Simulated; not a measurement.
# Run report: LaBi, single-point calculation

The run: single-point calculation of LaBi (Fm-3m, 2 atoms in the cell). Method and program: DFT, LDA, PAW with the program's default frozen-core files, scalar-relativistic, no spin polarisation.

Its volume is 0.65 times that of the source entry. It belongs to a series of runs on one base structure; here: volume scaled by 0.649, to set the pressure. Figures and captions count atoms from 1; the log counts them from 0 in places.

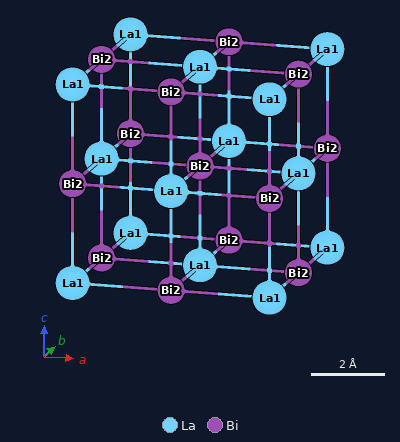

Fig. 1: The structure (ball-and-stick view of the cell 4 times as large as that of the calculation, set on its symmetry axes, seen slightly off an axis; atoms are numbered from 1 in the order of the input).

**Input**
```yaml
crystal:
  lattice:
    - [0.0, 2.8142494859, 2.8142494859]
    - [2.8142494859, 0.0, 2.8142494859]
    - [2.8142494859, 2.8142494859, 0.0]
  atoms:
    - { symbol: La, position: [0.0, 0.0, 0.0] }
    - { symbol: Bi, position: [0.5, 0.5, 0.5] }
kpoints:
  mp_grid: { grid: [12, 12, 12] }
scf:
  occupations: { method: fermi_dirac, width: 0.05 }
hamiltonian:
  xc: lda
  pseudopotentials: { kind: paw }
output:
  forces: true
  stress: true
  eigenvalues: true
```

Launched with:
```bash
dft run input.yaml --threads 2 --pin off --max-ram 5120MiB --backend cpu --events-out ev --progress --plain --runs-dir out
```

**The program's output**
```
Engine: dft, aarch64-unknown-linux-gnu
Pseudopotentials: kind: paw
Pseudopotential: La, paw, valence charge 11, recommended cutoff 420 eV (normal), La.paw
Pseudopotential: Bi, paw, valence charge 15, recommended cutoff 420 eV (normal), Bi.paw
Functional definition: SPW92
  exchange = slater_x
  correlation = pw_c
Crystal: 2 atoms, lattice volume = 44.578 Å³
Basis set: ecut = 420 eV, 893 PW (Γ)
Bands: 17, of which v1, the nominal top of the filled ones, is band 13 counted from 1 (12 counted from 0)
Symmetry: 48 space group operations
Space group: Fm-3m (ITA 225), of the structure as read, at distance tolerance 3.5e-5 Å
k-points: 72 of 1728
Non-local potential: La, projectors of the file, l = 0: 3, l = 1: 2, l = 2: 2, l = 3: 3
Non-local potential: Bi, projectors of the file, l = 0: 2, l = 1: 2, l = 2: 2, l = 3: 2
PAW form: soft (Blöchl's): semilocal exchange-correlation on the pseudo side does not see the compensation charge
PAW frozen core: La, regenerated for the run's functional, and the local potential with it (the file was generated under x = pbe(κ = 0.804, μ = 0.2195149727645171), c = pbe(β = 0.06672455060314922))
PAW frozen core: Bi, regenerated for the run's functional, and the local potential with it (the file was generated under x = pbe(κ = 0.804, μ = 0.2195149727645171), c = pbe(β = 0.06672455060314922))
PAW one-centre angular grid: La, 590 points (default); XC on 64 Gauss nodes
PAW one-centre angular grid: Bi, 590 points (default); XC on 64 Gauss nodes
Initial density: superposition of atomic densities (neutral atoms: chi_scale 0, normalization atom), corrected by the library's trained network
Initial wavefunctions: pseudopotential atomic-orbital guess
Functional: x = slater, c = lda
SCF iter   1: F=—  HF=-18161.022465 eV  |F-HF|=—  |Δ(HF+E_count)|=         —  Δρ=4.00e-3  dr2=3.62e-3  ethr=1.77e-3  ⟨swp⟩=4.7  Hψ=5444  notcnv=0
preconditioner: auto → Kerker (q_TF=auto, 2.494 Å⁻¹)  [metal: Δε(μ)=0.043 eV  Ē_g=17.098 eV  σ=0.050 eV  W_gap=0.21  n_scr=14 (ndim 8)  ℏωp=27.2 eV  f_vac=0.000  D(μ)=0.49/eV (n_scr^D=0)]
SCF iter   2: F=—  HF=-18161.022020 eV  |F-HF|=—  |Δ(HF+E_count)|=   4.45e-4  Δρ=2.07e-3  dr2=9.43e-4  ethr=1.39e-5  ⟨swp⟩=2.0  Hψ=3019  notcnv=0
SCF iter   3: F=—  HF=-18161.021914 eV  |F-HF|=—  |Δ(HF+E_count)|=   1.06e-4  Δρ=3.19e-4  dr2=2.85e-5  ethr=3.63e-6  ⟨swp⟩=2.0  Hψ=2384  notcnv=0
SCF iter   4: F=—  HF=-18161.021922 eV  |F-HF|=—  |Δ(HF+E_count)|=   8.50e-6  Δρ=6.19e-5  dr2=1.66e-6  ethr=1.10e-7  ⟨swp⟩=2.3  Hψ=2111  notcnv=0
iter 5 did not close the SCF: its close was put off for the readings that it lacked (scf_convergence_deferred on its scf_iter line)
SCF iter   5: F=-18161.021922 eV  HF=-18161.021922 eV  |F-HF|=3.75e-8  |Δ(HF+E_count)|=   4.05e-7  Δρ=1.46e-5  dr2=7.28e-8  ethr=6.37e-9  ⟨swp⟩=2.0  Hψ=1596  notcnv=0
SCF iter   6: F=-18161.021922 eV  HF=-18161.021922 eV  |F-HF|=1.67e-9  |Δ(HF+E_count)|=   2.36e-8  Δρ=2.74e-6  dr2=3.49e-9  ethr=2.80e-10  ⟨swp⟩=3.6  Hψ=5611  notcnv=0
SCF 1 converged in 6 iterations: F = -18161.021922 eV  dr2 = 3.49e-9
  greatest PAW one-centre occupation: 0.986 electrons in one spin orbital (limit 2), on the Bi atom at site 1 (counted from 0), in its partial waves of l = 2
SCF converged after 6 iterations
Free energy (F): -18161.021922 eV
Harris-Foulkes:  -18161.021922 eV  (|F-HF|=1.67e-9)
Internal energy: -18161.017991 eV  (E = F + TS)
E sigma→0 (E₀):  -18161.019956 eV
Entropy (-TS):   -0.003931 eV (-1.966 meV/atom)
Fermi energy:    17.738895 eV
--- Per-component energies (eV) ---
  E_band       = 42.272610
  E_kinetic    = 523.455579
  E_local      = -1438.511694  (includes V_loc(G=0)·N_el)
  E_nonlocal   = 661.534570
  E_hartree    = 478.339622
  E_xc         = -300.075148
  E_vxc        = -306.660330  (∫ρ·V_xc dr)
  E_paw        = -15596.841080  (= ΣΔE_a)
  E_vpaw       = -354.224740  (= ΣTr[D̂ρ^β])
  E_aug_tail   = -0.000513  (compensation charges beyond the density's cutoff)
  E_ewald      = -2489.237159
  E_core_change = 0.317832  (= ΣΔE_core)
  E_smearing   = -0.003931  (= −TS)
  E_closure    = 0.000000  (closes the sum)
  Σ components = -18161.021922   (vs F -18161.021922, Δ=0.00e0)
--- Forces (eV/Å), atoms counted from 1 ---
  atom   1  La    -0.00000000     0.00000000     0.00000000
  atom   2  Bi     0.00000000    -0.00000000    -0.00000000
  max |Σ_I F_I| component: 7.87e-29 eV/Å
--- Stress (GPa, compression-positive) ---
       60.641581       0.000000       0.000000
       -0.000000      60.641581      -0.000000
       -0.000000      -0.000000      60.641581
  P = ⅓ Tr σ = 60.6416 GPa (606.416 kbar)
--- Band table (eV; the first three rows and the last of 72) ---
  k-point 0: bands = ["-14.1730", "-4.9816", "-4.9816", "-4.8166", "-4.8166", "-4.8166", "2.2180", "2.2180", "2.2180", "5.7912", "18.0970", "18.0970", "18.0970", "18.6681", "18.6681", "18.6681", "19.8037"]
  k-point 1: bands = ["-14.1607", "-4.9904", "-4.9904", "-4.8173", "-4.8141", "-4.8141", "2.0018", "2.2412", "2.2412", "6.0775", "17.3672", "17.6340", "17.6340", "18.7994", "18.8382", "18.8382", "20.1014"]
  k-point 2: bands = ["-14.1269", "-5.0151", "-5.0151", "-4.8198", "-4.8067", "-4.8067", "1.5213", "2.3050", "2.3050", "6.7620", "16.1797", "16.8071", "16.8071", "18.8257", "19.1477", "19.1477", "20.5763"]
  k-point 71: bands = ["-13.9814", "-5.0547", "-4.8275", "-4.8007", "-4.8007", "-4.7387", "1.3888", "1.3888", "1.5474", "7.3398", "15.0708", "16.2624", "16.2624", "19.8096", "19.8096", "20.7341", "20.7341"]
```

**Summary**

- outcome: converged
- space group (tolerance 0.01 Å): Fm-3m (225)
- electrons treated: 26
- free energy: −18161.0219 eV
- Fermi energy: 17.739 eV
- pressure: 60.64 GPa
- largest force (length of the vector): under 0.001 eV/Å
- hardware: 2 threads of Arm Neoverse V2, 24 GiB of memory available, shared host
- wall time: 1.6 s (CPU time 3.1 s)
- peak memory: 0.35 GiB

**Notes**

Spin–orbit coupling is left out, which matters for Bi. The cell is under a pressure of 61 GPa at this level, so it is not at its equilibrium volume.
